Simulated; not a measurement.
## Run report: V2CoO4, geometry relaxation (part 1 of 2)

V2CoO4 (Fd-3m, 14 atoms in the cell), computed with DFT PBE, scalar-relativistic, plane waves, PAW, spin-polarised.

Figures and captions count atoms from 1; the log counts them from 0 in places.

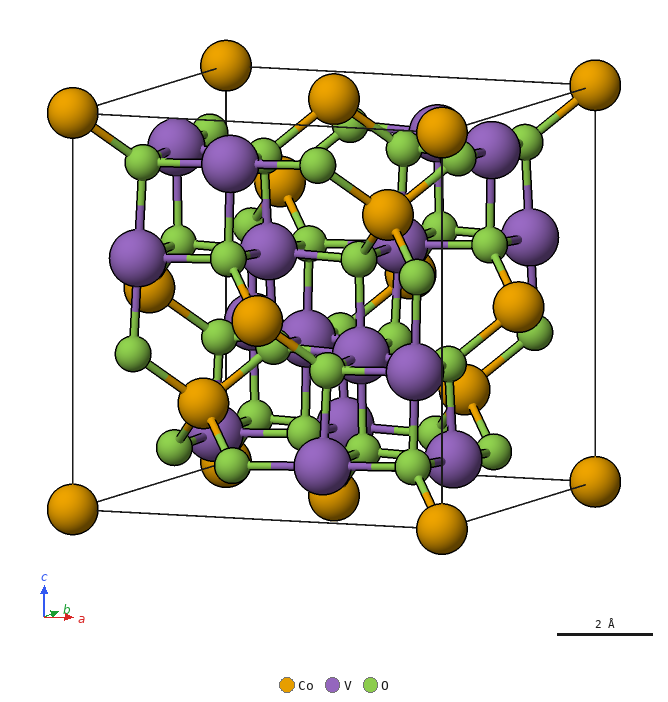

Fig. 1: The starting structure (ball-and-stick view of the cell 4 times as large as that of the calculation, set on its symmetry axes, seen slightly off an axis). Near neighbours in the crystal (not all of them lie inside the picture): Co has 4 O at 1.96 Å; V has 6 O at 2.03 Å; O has 1 Co at 1.96 Å and 3 V at 2.03 Å.

Summary:

```csv
quantity,value
outcome,converged
space group (tolerance 0.01 Å),Fd-3m (227)
electrons treated,134
free energy,−26447.6407 eV
Fermi energy,12.318 eV
gap on the k-point mesh,none (metallic)
net moment of the cell,−2.00 μB
integrated absolute moment,12.50 μB
pressure,−3.42 GPa
final volume,149.50 Å³
largest force (length of the vector) at the end,under 0.001 eV/Å
final cell,"a = 5.957 Å, b = 5.957 Å, c = 5.957 Å, α = 60.00°, β = 60.00°, γ = 60.00°"
hardware,"4 threads of AMD EPYC (Zen 3), 189 GiB of memory available, shared host"
wall time,72 s (CPU time 4.3 min)
peak memory,0.89 GiB
```

Warnings of the run: the SCF threshold is looser than advised for the printed stress.

Input file:
```yaml
crystal:
  lattice:
    - [0.0, 4.2124976084, 4.2124976084]
    - [4.2124976084, 0.0, 4.2124976084]
    - [4.2124976084, 4.2124976084, 0.0]
  atoms:
    - { symbol: Co, position: [0.0, 0.0, 0.0], spin: 2.33 }
    - { symbol: Co, position: [0.25, 0.25, 0.25], spin: 2.33 }
    - { symbol: V, position: [0.625, 0.625, 0.625], spin: -1.51 }
    - { symbol: V, position: [0.125, 0.625, 0.625], spin: -1.51 }
    - { symbol: V, position: [0.625, 0.625, 0.125], spin: -1.51 }
    - { symbol: V, position: [0.625, 0.125, 0.625], spin: -1.51 }
    - { symbol: O, position: [0.8656451348, 0.8656451348, 0.8656451348] }
    - { symbol: O, position: [0.3843548652, 0.3843548652, 0.3843548652] }
    - { symbol: O, position: [0.8469354043, 0.3843548652, 0.3843548652] }
    - { symbol: O, position: [0.4030645957, 0.8656451348, 0.8656451348] }
    - { symbol: O, position: [0.8656451348, 0.8656451348, 0.4030645957] }
    - { symbol: O, position: [0.3843548652, 0.3843548652, 0.8469354043] }
    - { symbol: O, position: [0.3843548652, 0.8469354043, 0.3843548652] }
    - { symbol: O, position: [0.8656451348, 0.4030645957, 0.8656451348] }
basis:
  ecutwfc: 420
  ecutrho_ratio: 4
kpoints:
  mp_grid: { grid: [6, 6, 6] }
hamiltonian:
  xc: pbe
scf:
  occupations: { method: gaussian, width: 0.05 }
output:
  forces: true
  stress: true
  eigenvalues: true
  populations: true
magnetization:
  spin_polarized: true
relax:
  f_tol: 0.01
  max_steps: 40
```

Run as:
```bash
dft run input.yaml --threads 4 --pin off --max-ram 10240MiB --backend cpu --events-out ev --progress --plain --runs-dir out
```

What the program printed:
```
Warning: output.stress: scf.convergence.dr2_threshold = 1e-7 eV (the SCF's general default) is looser than the 1.4e-9 eV advised for a printed stress (1e-10 eV for each atom of the cell: 14). What an SCF threshold leaves in a stress goes as its square root, and in the free energy as the threshold itself, and one threshold admits the most on a small cell: of the crystals measured, under no hybrid functional and no lock of the moments, on runs that ended without the residual-converged pass, on stresses that held no estimate of that error, the worst erred by over 100 MPa in a component at 1e-7 eV an atom and by under 5 at 1e-10. Every solve of this run answers to scf.convergence.dr2_threshold, and the tensor of one is reported: a single SCF on the reported geometry and on this run's grids (its basis.xc_grid and basis.ecutrho_ratio typed), with scf.convergence.dr2_threshold at 1.4e-9 eV or tighter, prints it and tightens no other solve. Else set scf.convergence.dr2_threshold to 1.4e-9 eV or tighter. The threshold is an SCF's pass mark: one that does not reach it within its budget of iterations ends unconverged, or closes short of it on a stop that the run arms, and scf.convergence.dr2_threshold's page says what that costs each kind of run
Engine: dft, x86_64-unknown-linux-gnu
Pseudopotentials: kind: paw
Pseudopotential: Co, paw, valence charge 17, recommended cutoff 420 eV (normal), Co.paw
Pseudopotential: V, paw, valence charge 13, recommended cutoff 420 eV (normal), V.paw
Pseudopotential: O, paw, valence charge 6, recommended cutoff 420 eV (normal), O.paw
Functional definition: PBE
  parameter kappa = 0.804
  parameter beta = 0.06672455060314922
  exchange = pbe_x(kappa = kappa, mu = beta*pi^2/3)
  correlation = pbe_c(beta = beta)
Crystal: 14 atoms, lattice volume = 149.503 Å³
Basis set: ecut = 420 eV, 2891 PW (Γ), exchange–correlation on 80×80×80 points (8 copies of the dense FFT grid, shifted against one another)
Bands: 87, of which v1, the nominal top of the filled ones, is band 67 counted from 1 (66 counted from 0)
Symmetry: 48 space group operations
Space group: Fd-3m (ITA 227), of the structure as read, at distance tolerance 5.3e-5 Å
Magnetic group: BNS 227.128 (UNI 1630), of the structure as read, at distance tolerance 5.3e-5 Å
k-points: 16 of 216
Non-local potential: Co, projectors of the file, l = 0: 3, l = 1: 2, l = 2: 3, l = 3: 1
Non-local potential: V, projectors of the file, l = 0: 3, l = 1: 2, l = 2: 3, l = 3: 1
Non-local potential: O, projectors of the file, l = 0: 2, l = 1: 2, l = 2: 1
PAW form: soft (Blöchl's): semilocal exchange-correlation on the pseudo side does not see the compensation charge
PAW one-centre angular grid: Co, 590 points (default); XC on 64 Gauss nodes
PAW one-centre angular grid: V, 590 points (default); XC on 64 Gauss nodes
PAW one-centre angular grid: O, 110 points (default); XC on 64 Gauss nodes
Initial density: superposition of atomic densities (chi_scale 0.1, normalization cell, long waves kept (reshape's long-wave potential 0.00 eV rms))
Starting moments: Σ|m| = 10.7 μB on 6 of 14 sites
Initial wavefunctions: pseudopotential atomic-orbital guess
Functional: x = pbe(κ = 0.804, μ = 0.2195149727645171), c = pbe(β = 0.06672455060314922)
SCF iter   1: F=—  HF=-26444.963733 eV  |F-HF|=—  |Δ(HF+E_count)|=         —  Δρ=7.22e-2 (↑7.05e-2 ↓7.22e-2)  dr2=1.98e1  dr2_m=6.83e-1  M=-1.621 μB ∫|m|=10.805 μB  β_m=0.30  ethr=3.10e-3  ⟨swp⟩=5.1  Hψ=8434  notcnv=0  defer=30
Mixer restart at iter 1: flushing history
preconditioner: auto → Kerker (q_TF=auto, 2.679 Å⁻¹)  [metal: Δε(μ)=0.017 eV  Ē_g=8.825 eV  σ=0.050 eV  W_gap=0.19  n_scr=58 (ndim 8)  ℏωp=28.2 eV  f_vac=0.000  D(μ)=11.71/eV (n_scr^D=136)]
spin=Collinear: Kerker preconditioning applied to the charge; magnetization (m = ρ↑ − ρ↓) channel mixes plain (no charge-response kernel on spin).
SCF iter   2: F=—  HF=-26446.518160 eV  |F-HF|=—  |Δ(HF+E_count)|=    1.55e0  Δρ=4.01e-2 (↑2.97e-2 ↓4.01e-2)  dr2=4.52e0  dr2_m=6.23e-1  M=-1.574 μB ∫|m|=11.454 μB  β_m=0.38  ethr=3.10e-3  ⟨swp⟩=2.5  Hψ=5744  notcnv=0  defer=359
SCF iter   3: F=—  HF=-26447.447858 eV  |F-HF|=—  |Δ(HF+E_count)|=   9.30e-1  Δρ=2.55e-2 (↑1.64e-2 ↓2.55e-2)  dr2=1.99e0  dr2_m=2.38e-1  M=-1.727 μB ∫|m|=11.758 μB  β_m=0.61  ethr=3.10e-3  ⟨swp⟩=2.0  Hψ=3589  notcnv=0  defer=368
SCF iter   4: F=—  HF=-26447.592894 eV  |F-HF|=—  |Δ(HF+E_count)|=   1.45e-1  Δρ=1.19e-2 (↑8.68e-3 ↓1.19e-2)  dr2=6.72e-1  dr2_m=1.37e-2  M=-1.988 μB ∫|m|=12.428 μB  β_m=0.81  ethr=1.49e-3  ⟨swp⟩=2.8  Hψ=4220  notcnv=0  defer=371
SCF iter   5: F=—  HF=-26447.625703 eV  |F-HF|=—  |Δ(HF+E_count)|=   3.28e-2  Δρ=4.06e-3 (↑2.84e-3 ↓4.06e-3)  dr2=8.87e-2  dr2_m=2.13e-3  M=-2.000 μB ∫|m|=12.595 μB  β_m=0.78  ethr=5.02e-4  ⟨swp⟩=2.0  Hψ=3500  notcnv=0  defer=394
SCF iter   6: F=—  HF=-26447.626558 eV  |F-HF|=—  |Δ(HF+E_count)|=         —  Δρ=4.62e-3 (↑2.44e-3 ↓4.62e-3)  dr2=4.23e-2  dr2_m=2.59e-3  M=-2.000 μB ∫|m|=12.507 μB  β_m=0.78  ethr=6.62e-5  ⟨swp⟩=2.0  Hψ=5142  notcnv=0  defer=394
Mixer restart at iter 6: flushing history
SCF iter   7: F=—  HF=-26447.642357 eV  |F-HF|=—  |Δ(HF+E_count)|=   1.58e-2  Δρ=2.16e-3 (↑2.16e-3 ↓1.39e-3)  dr2=9.74e-3  dr2_m=2.75e-4  M=-2.000 μB ∫|m|=12.539 μB  β_m=0.71  ethr=3.16e-5  ⟨swp⟩=2.0  Hψ=5597  notcnv=0  defer=394
SCF iter   8: F=—  HF=-26447.638138 eV  |F-HF|=—  |Δ(HF+E_count)|=   4.22e-3  Δρ=2.52e-3 (↑1.06e-3 ↓2.52e-3)  dr2=1.42e-2  dr2_m=8.93e-4  M=-2.000 μB ∫|m|=12.486 μB  β_m=0.71  ethr=7.27e-6  ⟨swp⟩=2.0  Hψ=5154  notcnv=0  defer=394
SCF iter   9: F=—  HF=-26447.638233 eV  |F-HF|=—  |Δ(HF+E_count)|=   9.54e-5  Δρ=7.40e-4 (↑3.55e-4 ↓7.40e-4)  dr2=1.30e-3  dr2_m=8.87e-5  M=-2.000 μB ∫|m|=12.521 μB  β_m=0.72  ethr=7.27e-6  ⟨swp⟩=2.0  Hψ=5088  notcnv=0  defer=394
SCF iter  10: F=—  HF=-26447.638315 eV  |F-HF|=—  |Δ(HF+E_count)|=   8.17e-5  Δρ=6.41e-4 (↑2.91e-4 ↓6.41e-4)  dr2=1.08e-3  dr2_m=6.10e-5  M=-2.000 μB ∫|m|=12.526 μB  β_m=0.86  ethr=9.70e-7  ⟨swp⟩=2.2  Hψ=4185  notcnv=0  defer=394
SCF iter  11: F=—  HF=-26447.638470 eV  |F-HF|=—  |Δ(HF+E_count)|=   1.55e-4  Δρ=3.05e-4 (↑1.88e-4 ↓3.05e-4)  dr2=4.48e-4  dr2_m=7.36e-6  M=-2.000 μB ∫|m|=12.527 μB  β_m=0.89  ethr=8.05e-7  ⟨swp⟩=1.5  Hψ=3016  notcnv=0  defer=394
SCF iter  12: F=—  HF=-26447.638489 eV  |F-HF|=—  |Δ(HF+E_count)|=   1.86e-5  Δρ=6.16e-5 (↑4.27e-5 ↓6.16e-5)  dr2=3.27e-6  dr2_m=2.97e-6  M=-2.000 μB ∫|m|=12.519 μB  β_m=0.94  ethr=3.34e-7  ⟨swp⟩=2.0  Hψ=3829  notcnv=0  defer=394
SCF iter  13: F=—  HF=-26447.638492 eV  |F-HF|=—  |Δ(HF+E_count)|=   3.53e-6  Δρ=1.44e-5 (↑9.44e-6 ↓1.44e-5)  dr2=7.13e-7  dr2_m=1.80e-8  M=-2.000 μB ∫|m|=12.518 μB  β_m=0.92  ethr=2.44e-9  ⟨swp⟩=2.0  Hψ=4747  notcnv=0  defer=394
SCF iter  14: F=-26447.638492 eV  HF=-26447.638492 eV  |F-HF|=5.21e-9  |Δ(HF+E_count)|=   7.04e-8  Δρ=2.93e-6 (↑2.93e-6 ↓1.71e-6)  dr2=2.17e-8  dr2_m=2.03e-9  M=-2.000 μB ∫|m|=12.517 μB  ethr=5.32e-10  ⟨swp⟩=8.1  Hψ=10661  notcnv=0
SCF 1 converged in 14 iterations: F = -26447.638492 eV  dr2 = 2.17e-8
  greatest PAW one-centre occupation: 1.003 electrons in one spin orbital (limit 2), on the Co atom at site 1 (counted from 0), in its partial waves of l = 1
relax step   1: F+E_penalty+E_count = -26447.63849217 eV  Δ(F+E_penalty+E_count) = +0.000e0 eV  max|allowed force component| = 6.112e-2 eV/Å  Δτ_max = 0.0000 Å  (14 SCF iters, dr2 threshold 2.50e-6 eV, accepted)
Initial density: handed on by an earlier stage of this run
Starting moments: Σ|m| = 10.7 μB on 6 of 14 sites; this step starts from the density that it was given
Initial wavefunctions: those handed on with the density
iter 1 solved again at ethr=3.30e-7 eV; its pass at ethr=3.10e-3 eV (dr2=4.43e-4 eV) is discarded
SCF iter   1: F=—  HF=-26447.640141 eV  |F-HF|=—  |Δ(HF+E_count)|=         —  Δρ=4.63e-4 (↑1.23e-4 ↓4.63e-4)  dr2=4.47e-4  dr2_m=4.91e-5  M=-2.000 μB ∫|m|=12.503 μB  β_m=0.65  ethr=3.30e-7  ⟨swp⟩=1.0  Hψ=6720  notcnv=0
preconditioner: auto → Kerker (q_TF=auto, 2.331 Å⁻¹)  [metal: Δε(μ)=0.003 eV  Ē_g=9.168 eV  σ=0.050 eV  W_gap=0.04  n_scr=26 (ndim 8)  ℏωp=28.2 eV  f_vac=0.030  D(μ)=11.30/eV (n_scr^D=136)]
spin=Collinear: Kerker preconditioning applied to the charge; magnetization (m = ρ↑ − ρ↓) channel mixes plain (no charge-response kernel on spin).
SCF iter   2: F=—  HF=-26447.640023 eV  |F-HF|=—  |Δ(HF+E_count)|=   1.18e-4  Δρ=2.30e-4 (↑2.30e-4 ↓1.06e-4)  dr2=5.63e-5  dr2_m=1.67e-5  M=-2.000 μB ∫|m|=12.504 μB  β_m=0.46  ethr=3.30e-7  ⟨swp⟩=2.0  Hψ=4936  notcnv=0
SCF iter   3: F=—  HF=-26447.640008 eV  |F-HF|=—  |Δ(HF+E_count)|=   1.48e-5  Δρ=7.52e-5 (↑5.35e-5 ↓7.52e-5)  dr2=2.10e-5  dr2_m=2.66e-6  M=-2.000 μB ∫|m|=12.504 μB  β_m=0.55  ethr=4.20e-8  ⟨swp⟩=2.0  Hψ=4935  notcnv=0
SCF iter   4: F=—  HF=-26447.640013 eV  |F-HF|=—  |Δ(HF+E_count)|=   5.36e-6  Δρ=4.79e-5 (↑4.57e-5 ↓4.79e-5)  dr2=4.85e-6  dr2_m=2.50e-7  M=-2.000 μB ∫|m|=12.505 μB  β_m=0.68  ethr=1.57e-8  ⟨swp⟩=2.0  Hψ=3895  notcnv=0
SCF iter   5: F=—  HF=-26447.640026 eV  |F-HF|=—  |Δ(HF+E_count)|=   1.24e-5  Δρ=5.56e-5 (↑2.37e-5 ↓5.56e-5)  dr2=5.96e-6  dr2_m=5.14e-7  M=-2.000 μB ∫|m|=12.507 μB  β_m=0.84  ethr=3.62e-9  ⟨swp⟩=2.0  Hψ=4927  notcnv=0
SCF iter   6: F=—  HF=-26447.640036 eV  |F-HF|=—  |Δ(HF+E_count)|=   1.04e-5  Δρ=3.48e-5 (↑5.58e-6 ↓3.48e-5)  dr2=2.92e-6  dr2_m=3.62e-7  M=-2.000 μB ∫|m|=12.508 μB  β_m=0.92  ethr=3.62e-9  ⟨swp⟩=2.0  Hψ=4939  notcnv=0
SCF iter   7: F=—  HF=-26447.640039 eV  |F-HF|=—  |Δ(HF+E_count)|=   3.00e-6  Δρ=9.37e-6 (↑6.18e-6 ↓9.37e-6)  dr2=4.13e-7  dr2_m=1.38e-8  M=-2.000 μB ∫|m|=12.509 μB  β_m=0.87  ethr=2.18e-9  ⟨swp⟩=2.3  Hψ=4602  notcnv=0
SCF iter   8: F=—  HF=-26447.640039 eV  |F-HF|=—  |Δ(HF+E_count)|=   1.07e-7  Δρ=4.32e-6 (↑2.89e-6 ↓4.32e-6)  dr2=8.45e-8  dr2_m=1.36e-9  M=-2.000 μB ∫|m|=12.509 μB  β_m=0.93  ethr=3.08e-10  ⟨swp⟩=2.0  Hψ=3910  notcnv=0
SCF iter   9: F=-26447.640039 eV  HF=-26447.640039 eV  |F-HF|=6.61e-8  |Δ(HF+E_count)|=   9.40e-9  Δρ=4.99e-6 (↑1.37e-6 ↓4.99e-6)  dr2=7.10e-8  dr2_m=4.96e-9  M=-2.000 μB ∫|m|=12.509 μB  ethr=6.31e-11  ⟨swp⟩=5.6  Hψ=9203  notcnv=0
SCF 2 converged in 9 iterations: F = -26447.640039 eV  dr2 = 7.10e-8
relax step   2: F+E_penalty+E_count = -26447.64003923 eV  Δ(F+E_penalty+E_count) = -1.547e-3 eV  max|allowed force component| = 3.405e-2 eV/Å  Δτ_max = 0.0023 Å  (9 SCF iters, dr2 threshold 2.33e-7 eV, accepted)
SCF iter   1: F=—  HF=-26447.640884 eV  |F-HF|=—  |Δ(HF+E_count)|=         —  Δρ=5.77e-4 (↑1.55e-4 ↓5.77e-4)  dr2=6.96e-4  dr2_m=7.60e-5  M=-2.000 μB ∫|m|=12.491 μB  β_m=0.65  ethr=5.28e-6  ⟨swp⟩=2.0  Hψ=4598  notcnv=0  defer=14
preconditioner: auto → Kerker (q_TF=auto, 2.331 Å⁻¹)  [metal: Δε(μ)=0.007 eV  Ē_g=9.173 eV  σ=0.050 eV  W_gap=0.08  n_scr=26 (ndim 8)  ℏωp=28.2 eV  f_vac=0.031  D(μ)=11.38/eV (n_scr^D=136)]
spin=Collinear: Kerker preconditioning applied to the charge; magnetization (m = ρ↑ − ρ↓) channel mixes plain (no charge-response kernel on spin).
SCF iter   2: F=—  HF=-26447.640712 eV  |F-HF|=—  |Δ(HF+E_count)|=   1.72e-4  Δρ=2.87e-4 (↑2.87e-4 ↓1.32e-4)  dr2=8.79e-5  dr2_m=2.61e-5  M=-2.000 μB ∫|m|=12.491 μB  β_m=0.46  ethr=5.19e-7  ⟨swp⟩=2.0  Hψ=5382  notcnv=0  defer=15
SCF iter   3: F=—  HF=-26447.640689 eV  |F-HF|=—  |Δ(HF+E_count)|=   2.33e-5  Δρ=9.41e-5 (↑6.68e-5 ↓9.41e-5)  dr2=3.29e-5  dr2_m=4.15e-6  M=-2.000 μB ∫|m|=12.492 μB  β_m=0.55  ethr=6.56e-8  ⟨swp⟩=2.0  Hψ=4936  notcnv=0  defer=14
SCF iter   4: F=—  HF=-26447.640697 eV  |F-HF|=—  |Δ(HF+E_count)|=   8.41e-6  Δρ=5.96e-5 (↑5.74e-5 ↓5.96e-5)  dr2=7.60e-6  dr2_m=3.82e-7  M=-2.000 μB ∫|m|=12.494 μB  β_m=0.68  ethr=2.45e-8  ⟨swp⟩=2.0  Hψ=3893  notcnv=0  defer=14
SCF iter   5: F=—  HF=-26447.640716 eV  |F-HF|=—  |Δ(HF+E_count)|=   1.92e-5  Δρ=6.90e-5 (↑2.99e-5 ↓6.90e-5)  dr2=9.26e-6  dr2_m=7.80e-7  M=-2.000 μB ∫|m|=12.495 μB  β_m=0.68  ethr=5.67e-9  ⟨swp⟩=2.0  Hψ=4927  notcnv=0  defer=14
SCF iter   6: F=—  HF=-26447.640730 eV  |F-HF|=—  |Δ(HF+E_count)|=   1.37e-5  Δρ=4.97e-5 (↑1.10e-5 ↓4.97e-5)  dr2=5.38e-6  dr2_m=6.15e-7  M=-2.000 μB ∫|m|=12.496 μB  β_m=0.84  ethr=5.67e-9  ⟨swp⟩=2.1  Hψ=4070  notcnv=0  defer=14
SCF iter   7: F=—  HF=-26447.640737 eV  |F-HF|=—  |Δ(HF+E_count)|=   6.90e-6  Δρ=1.57e-5 (↑7.89e-6 ↓1.57e-5)  dr2=9.17e-7  dr2_m=4.77e-8  M=-2.000 μB ∫|m|=12.497 μB  β_m=0.81  ethr=4.02e-9  ⟨swp⟩=2.0  Hψ=4717  notcnv=0  defer=14
SCF iter   8: F=—  HF=-26447.640738 eV  |F-HF|=—  |Δ(HF+E_count)|=   5.00e-7  Δρ=6.13e-6 (↑3.56e-6 ↓6.13e-6)  dr2=1.61e-7  dr2_m=3.56e-9  M=-2.000 μB ∫|m|=12.498 μB  β_m=0.91  ethr=6.84e-10  ⟨swp⟩=2.0  Hψ=3912  notcnv=0  defer=14
SCF iter   9: F=—  HF=-26447.640738 eV  |F-HF|=—  |Δ(HF+E_count)|=   2.86e-8  Δρ=1.60e-6 (↑1.60e-6 ↓1.25e-6)  dr2=1.08e-8  dr2_m=1.73e-10  M=-2.000 μB ∫|m|=12.498 μB  β_m=0.95  ethr=1.20e-10  ⟨swp⟩=2.0  Hψ=3912  notcnv=0  defer=14
SCF iter  10: F=-26447.640738 eV  HF=-26447.640738 eV  |F-HF|=6.33e-10  |Δ(HF+E_count)|=  4.00e-10  Δρ=7.09e-7 (↑2.75e-7 ↓7.09e-7)  dr2=1.06e-9  dr2_m=8.54e-11  M=-2.000 μB ∫|m|=12.498 μB  ethr=8.04e-12  ⟨swp⟩=4.8  Hψ=9935  notcnv=0
SCF 3 converged in 10 iterations: F = -26447.640738 eV  dr2 = 1.06e-9
relax step   3: F+E_penalty+E_count = -26447.64073759 eV  Δ(F+E_penalty+E_count) = -6.984e-4 eV  max|allowed force component| = 9.711e-5 eV/Å  Δτ_max = 0.0029 Å  (10 SCF iters, accepted)
```

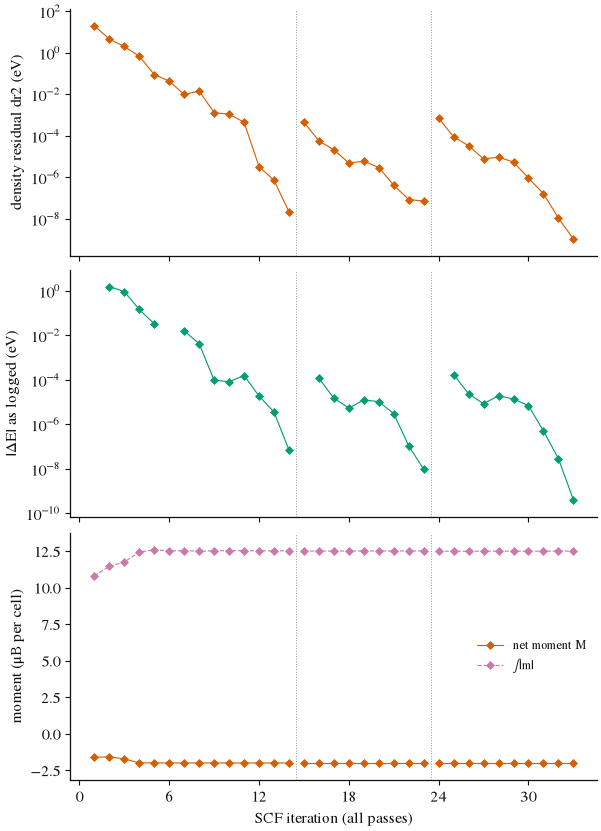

Fig. 2: Convergence of the self-consistent field: density residual dr2, size of the energy change and magnetic moment against the SCF iteration. The dotted lines part the SCF passes of the relaxation: geometry steps, rejected trials and re-solves on a re-selected basis. The passes take 14, 9 and 10 iterations. The net moment goes from −1.6 to −2.0 μB per cell.

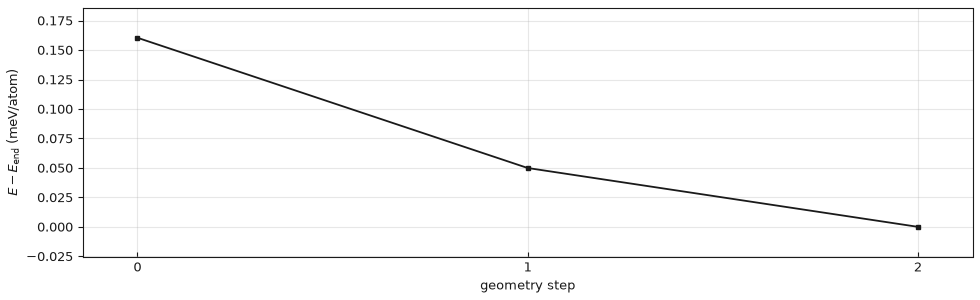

Fig. 3: Progress of the relaxation, step by step (the first geometry is step 0 here and step 1 in the log). The energy falls by 0.2 meV per atom in 2 geometry steps. Largest force component: 0.061 eV/Å at the start, under 0.0001 eV/Å at the end. The largest moves, 0.005 Å, are those of 8 atoms (O7, O8, O9, O10 and others). V and Co stay in place. The cell doesn't change. Among the contacts that change: Co1–O10 1.961 → 1.966 Å. The space group stays Fd-3m (No. 227). (Atoms are counted from 1 in the order of the input.)
